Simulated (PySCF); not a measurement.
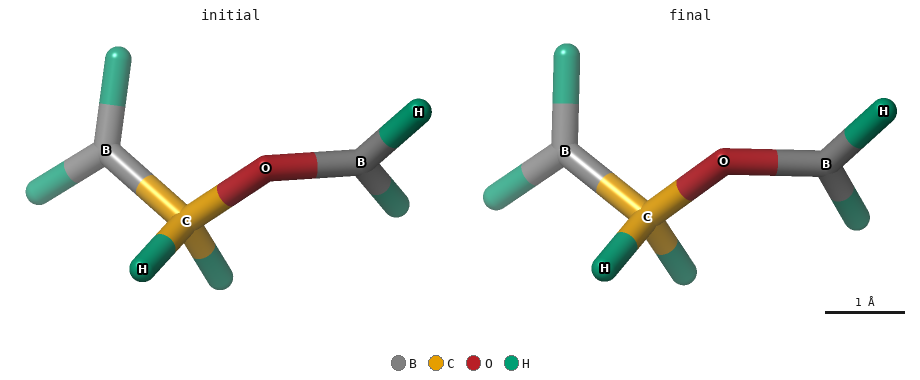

The structure of CH$_{6}$B$_{2}$O before (left) and after (right) a relaxation, at one scale.

A stick model, seen from a free direction.

The start comes from GFN2-xTB. Its atoms were then displaced at random by about 0.01 Å.

All numbers below come from PySCF 2.14.0, density-fitted response routines, PBE0-D3(BJ)/def2-SVP geometry optimisation, gas phase. 

Q: What changed between the two?

A: The atom that moves furthest after the best rigid fit is an H atom (0.19 Å). By element the largest moves are H 0.19 Å, O 0.10 Å, B 0.07 Å, C 0.06 Å. Some distances before and after: B–O 1.272 → 1.338 Å, B–H 1.144 → 1.209 Å, B–C 1.595 → 1.555 Å, B–H 1.174 → 1.207 Å. Bond angles that change, for instance: O–B–H 125.0° → 120.1°, H–B–H 118.8° → 122.8°, C–B–H 118.6° → 122.3°. After 5 geometry steps the energy has fallen by 5.71 kcal/mol.

Run time: the PBE0-D3(BJ)/def2-SVP geometry optimisation behind this (10 atoms in its input) took 13 s of wall time on one thread of Arm Neoverse V1, with a peak memory of 0.35 GiB. The host was shared, so the time is rough.
